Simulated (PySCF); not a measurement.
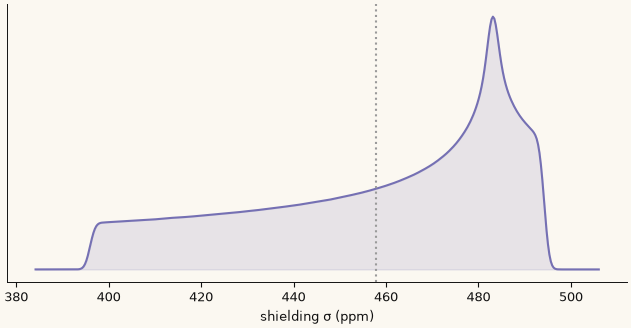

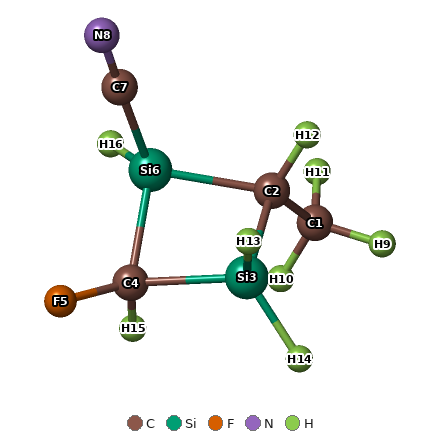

Static powder pattern (¹⁹F) from GIAO shielding tensors of C₄H₈FNSi₂, SMILES C[C@@H]1[SiH2][C@@H](F)[Si@H]1C#N, PBE0/pcSseg-1 (IEF-PCM dimethylsulfoxide) with PySCF 2.14.0, at a PBE0-D3(BJ)/def2-SVP geometry (no frequency check); absolute shielding, one fixed geometry of the isolated molecule without any motion, no dipolar terms. The dotted line is the isotropic value; skew is 3(σiso − σ22)/span.

The pattern belongs to F5. Give the principal values, span and skew.

F5: σ11, σ22, σ33 = 396, 483, 494 ppm, isotropic 458, span 98 ppm, skew −0.77.

Caveats: one conformer of a flexible molecule.

Time and hardware: the PBE0/pcSseg-1 NMR shielding run behind this (16 atoms in its input) needed 15 s of wall time on one thread of AMD EPYC 9R45, with a peak memory of 0.98 GiB. The host was shared with other jobs.
